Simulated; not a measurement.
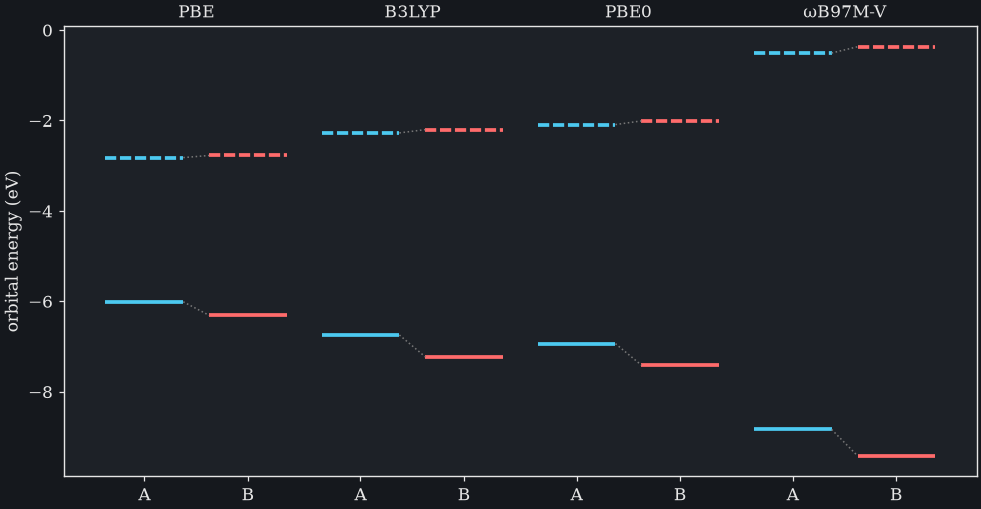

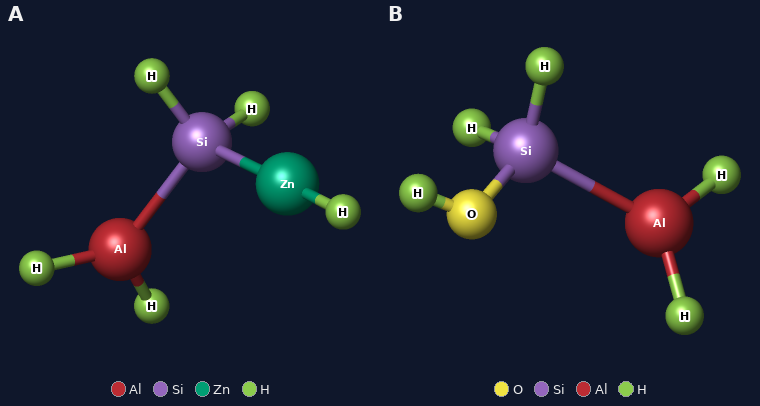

One change: A, ZnAlSiH₅ (SMILES [AlH2][SiH2][ZnH]), becomes B, AlSiH₅O (SMILES O[SiH2][AlH2]). ZnH on Si is replaced by OH. HOMO (solid) and LUMO (dashed) computed in def2-TZVPP at PBE0-D4/def2-TZVP geometries, both minima by their frequencies, gas phase.

What does the change do to HOMO and LUMO?

Answer. PBE: the HOMO falls by 0.30 eV, the LUMO rises by 0.05 eV, and the separation goes from 3.19 to 3.54 eV. B3LYP: the HOMO falls by 0.48 eV, the LUMO rises by 0.07 eV, and the separation goes from 4.47 to 5.03 eV. PBE0: the HOMO falls by 0.48 eV, the LUMO rises by 0.08 eV, and the separation goes from 4.85 to 5.40 eV. ωB97M-V: the HOMO falls by 0.58 eV, the LUMO rises by 0.14 eV, and the separation goes from 8.33 to 9.05 eV.

Do the functionals agree on the effect?

Answer. They agree on the direction for both levels; the HOMO shift lies between −0.58 and −0.30 eV and the LUMO shift between 0.05 and 0.14 eV, while the separations themselves differ by up to 5.5 eV between functionals.
